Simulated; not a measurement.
# CuAgS2: a trial structure relaxed, part 2 of 2

The task: take a trial cell of CuAgS2 to zero force and stress.

DFT PBE, scalar-relativistic, plane waves, PAW.

## 4. Second relaxation, mesh chosen anew

The input, input.yaml:

```yaml
crystal:
  lattice:
    - [4.5976500267, 0.0, 0.0]
    - [0.0, 4.5976500267, 0.0]
    - [0.0, 0.0, 3.3582686955]
  atoms:
    - { symbol: Cu, position: [0.0, 0.0, 0.0] }
    - { symbol: Ag, position: [0.5, 0.5, 0.5] }
    - { symbol: S, position: [0.5, 0.0, 0.0] }
    - { symbol: S, position: [0.0, 0.5, 0.0] }
basis:
  ecutwfc: 420
kpoints:
  mp_grid: { grid: [10, 10, 14] }
hamiltonian:
  xc: pbe
scf:
  occupations: { method: gaussian, width: 0.1 }
output:
  forces: true
  stress: true
  eigenvalues: true
  write_density: true
  write_potential: true
  elf: true
  volumetric_format: npy
relax:
  adjacent_minimum: "off"
  f_tol: 0.01
  max_steps: 80
  cell: { stress_tol: 0.05 }
```

Command:

```bash
$ dft run input.yaml --threads 1 --pin off --max-ram 2560MiB --backend cpu --events-out ev --progress --plain --runs-dir out
```

The log of the run, cut to the lines that bear on the results:

```text
Warning: RAYON_NUM_THREADS=1 ignored (pool sized by the plan → 1); use --threads N
[...]
Pseudopotentials: kind: paw
Pseudopotential: Cu, paw, valence charge 19, recommended cutoff 420 eV (normal), Cu.paw
Pseudopotential: Ag, paw, valence charge 19, recommended cutoff 420 eV (normal), Ag.paw
Pseudopotential: S, paw, valence charge 6, recommended cutoff 420 eV (normal), S.paw
Functional definition: PBE
[...]
Crystal: 4 atoms, lattice volume = 70.988 Å³
Basis set: ecut = 420 eV, 1403 PW (Γ), exchange–correlation on 64×64×48 points (8 copies of the dense FFT grid, shifted against one another)
Bands: 30, of which v1, the nominal top of the filled ones, is band 25 counted from 1 (24 counted from 0)
Symmetry: 16 space group operations
Space group: P4/mmm (ITA 123), of the structure as read, at distance tolerance 4.1e-5 Å
k-points: 168 of 1400
[...]
  atom   2  Ag    -0.00000000    -0.00000000     0.00000000
  atom   3  S      0.00000000     0.00000000     0.00000000
  atom   4  S      0.00000000     0.00000000     0.00000000
[...]
--- Stress (GPa, compression-positive) ---
       -0.000075       0.000000       0.000000
        0.000000      -0.000075       0.000000
        0.000000       0.000000      -0.033825
  P = ⅓ Tr σ = -0.0113 GPa (-0.113 kbar)
--- Band table (eV; the first three rows and the last of 168) ---
[...]
--- Relaxed structure (1 steps of the walk, 1 accepted, 1 SCFs on fresh bases) ---
  F+E_penalty+E_count = -16019.03118424 eV   max|allowed force component| = 4.023e-29 eV/Å   (the final SCF, on the basis selected at the relaxed cell)
  cell:  # Å, volume = 70.9884 Å³
    - [4.5976500267, 0.0, 0.0]
    - [0.0, 4.5976500267, 0.0]
    - [0.0, 0.0, 3.3582686955]
  atoms:
    - { symbol: Cu, position: [0.0, 0.0, 0.0] }
    - { symbol: Ag, position: [0.49999999999999994, 0.49999999999999994, 0.4999999999999999] }
    - { symbol: S, position: [0.49999999999999994, 0.0, 0.0] }
    - { symbol: S, position: [0.0, 0.49999999999999994, 0.0] }
```

Run time: 1.7 min. Hardware: 1 thread of Intel Xeon at 2.50GHz (Skylake/Cascade Lake), shared host; peak memory 0.59 GiB.

The steps of the relaxation:

```csv
step,E - E(step 1) (eV/cell),largest force component (eV/Å),pressure (GPa),volume (Å³)
1,0.0000,0.0000,-0.01,70.99
2,0.0000,0.0000,-0.01,70.99
```

Step 1 is the start. Step 2 repeats the geometry before it on a plane-wave basis chosen anew for that cell, so its energy need not be comparable with the rows above.

|  | before | after | change |
| --- | --- | --- | --- |
| a (Å) | 4.598 | 4.598 | 0.0 % |
| b (Å) | 4.598 | 4.598 | 0.0 % |
| c (Å) | 3.358 | 3.358 | 0.0 % |
| volume (Å³/atom) | 17.75 | 17.75 | 0.0 % |
| shortest distance (Å) | 2.299 | 2.299 | 0.0 % |
| space group (0.01 Å) | P4/mmm | P4/mmm | same |

Forces and stress were held to the start's 16 operations: a distortion of lower symmetry was not tested.

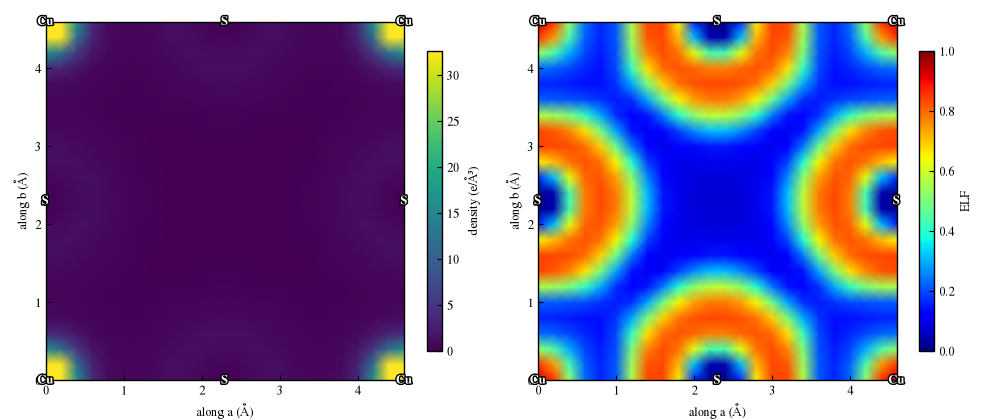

Density (left) and ELF (right) in a lattice plane of the grid's cell (edges 4.60 and 4.60 Å, at 0.000 of the third edge), which holds Cu and S. Only atoms in the plane are labelled; the density scale stops at 32.62 e/Å³. Both are smooth fields of the valence electrons: close to the nuclei they are not physical.

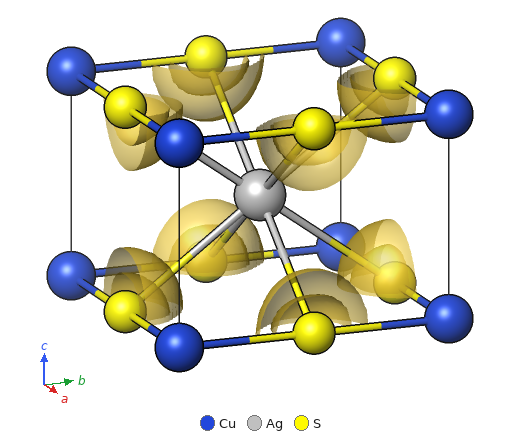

Surface of ELF = 0.81, drawn in one cell.

The highest ELF values outside the cores: 0.87 in the shell around S, 0.8 Å from S.

## 5. Changing settings: dispersion d4, occupations.method tetrahedron, width left out

Changes to input.yaml since step 4:

```diff
@@ -16,16 +16,8 @@
   xc: pbe
+  dispersion: d4
 scf:
-  occupations: { method: gaussian, width: 0.1 }
+  occupations: { method: tetrahedron }
 output:
   forces: true
+  eigenvalues: true
   stress: true
-  eigenvalues: true
-  write_density: true
-  write_potential: true
-  elf: true
-  volumetric_format: npy
-relax:
-  adjacent_minimum: "off"
-  f_tol: 0.01
-  max_steps: 80
-  cell: { stress_tol: 0.05 }
```

Command:

```bash
$ dft run input.yaml --threads 1 --pin off --max-ram 2560MiB --backend cpu --events-out ev --progress --plain --runs-dir out
```

The log of the run, cut to the lines that bear on the results:

```text
Warning: output.forces, output.stress, relax.cell or npt_langevin: where a Kohn–Sham band that disperses or a degenerate level is filled in part under the method tetrahedron, the forces or the stress that this run publishes need not agree with its energy (scf.occupations.method in the [...]
Warning: RAYON_NUM_THREADS=1 ignored (pool sized by the plan → 1); use --threads N
[...]
[... 5 set-up lines as earlier in the session ...]
[...]
Crystal: 4 atoms, lattice volume = 70.988 Å³
Basis set: ecut = 420 eV, 1403 PW (Γ), exchange–correlation on 64×64×48 points (8 copies of the dense FFT grid, shifted against one another)
Bands: 30, of which v1, the nominal top of the filled ones, is band 25 counted from 1 (24 counted from 0)
[... 1 set-up line as earlier in the session ...]
[...]
SCF iter   8: F=-16020.694929 eV  HF=-16020.694929 eV  |F-HF|=4.88e-9  |Δ(HF+E_count)|=   2.22e-6  Δρ=7.89e-6  dr2=5.68e-8  ethr=2.00e-10  ⟨swp⟩=3.7  Hψ=22091  notcnv=0
[...]
SCF converged after 8 iterations
Stability not checked: this state was not tested for a lower state beside it, because cold or Methfessel-Paxton smearing, or corrected tetrahedra, fill the levels in a way that the test cannot read (fill_not_monotonic; see scf.lower_state_search)
Free energy (F): -16020.694929 eV
[...]
E sigma→0 (E₀):  -16020.694929 eV
Entropy (-TS):   -0.000034 eV (-0.009 meV/atom)
Fermi energy:    10.096483 eV
[...]
--- Forces (eV/Å), atoms counted from 1 ---
  atom   1  Cu    -0.00000000    -0.00000000     0.00000000
  atom   2  Ag    -0.00000000    -0.00000000     0.00000000
  atom   3  S      0.00000000     0.00000000     0.00000000
  atom   4  S      0.00000000     0.00000000     0.00000000
[...]
--- Stress (GPa, compression-positive) ---
       -3.514602       0.000000       0.000000
        0.000000      -3.514602       0.000000
        0.000000       0.000000      -3.556000
  P = ⅓ Tr σ = -3.5284 GPa (-35.284 kbar)
--- Band table (eV; the first three rows and the last of 168) ---
[...]
```

It took 40 s on 1 thread of Intel Xeon at 2.50GHz (Skylake/Cascade Lake), shared host; peak memory 0.56 GiB.

```csv
run,ending,energy change,pressure (GPa),gap (eV),force (eV/Å),cycles,time
step 4,converged,0,0.0,0.00,0.00,-,1.7 min
variant,converged,-417.8 meV/atom (σ→0) (dispersion and other settings together),-3.5,0.00,0.00,8,40 s
```

Changing the dispersion term and smearing moves the energy by -417.8 meV/atom (σ→0 values), and the pressure goes from 0.0 to -3.5 GPa.

## 6. What came out

This closing draws on all 2 parts. Changes of volume or cell count from the first structure of part 1.

| quantity | value |
| --- | --- |
| symmetry at the end (tolerance 0.05 Å) | space group P4/mmm (No. 123) |
| conventional cell | a = 4.598 Å, b = 4.598 Å, c = 3.358 Å, α = 90.00°, β = 90.00°, γ = 90.00° |
| volume | 17.75 Å³/atom |
| energy over the elements | +0.21 eV/atom |
| gap on the mesh | none (metal) |

**Reading.** The space group P4/mmm (No. 123) is kept, and the volume per atom grows by 7.8 % from the first guess. With a positive formation energy it can't be a ground state. No finished test with a distortion of lower symmetry is shown, so the end may be a saddle point. Other magnetic orders were not searched.
